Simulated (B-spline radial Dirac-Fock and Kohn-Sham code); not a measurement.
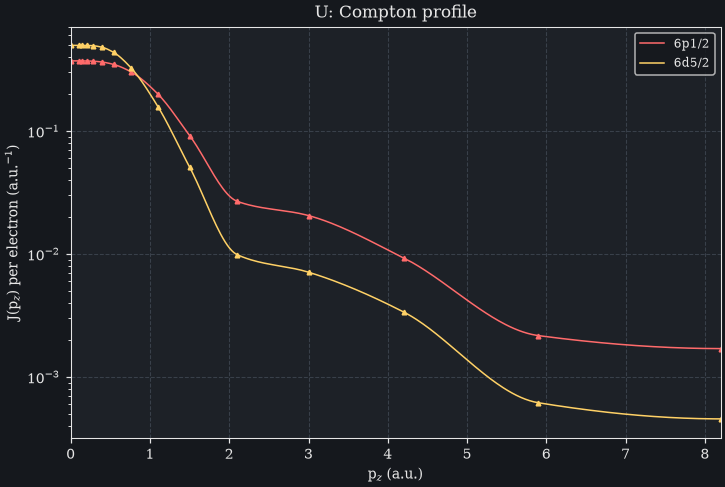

Compton profiles of the subshells 6p1/2 and 6d5/2, per electron. System: neutral U, configuration [Rn] 5f1 6d3 7s2, which is not the ground configuration. Method: the impulse approximation on Dirac–Fock orbitals (average of configuration) (computed with a B-spline radial code). Open shells are averaged over j.

### Which of the subshells shown has the highest J(0), and what does that say?

6d5/2, J(0) = 0.498 a.u.⁻¹. J(0) is half the mean of 1/p, so of those shown it has the most weight at low momentum.

### Which of them has the largest mean momentum?

6p1/2, ⟨p⟩ = 2.32 a.u.
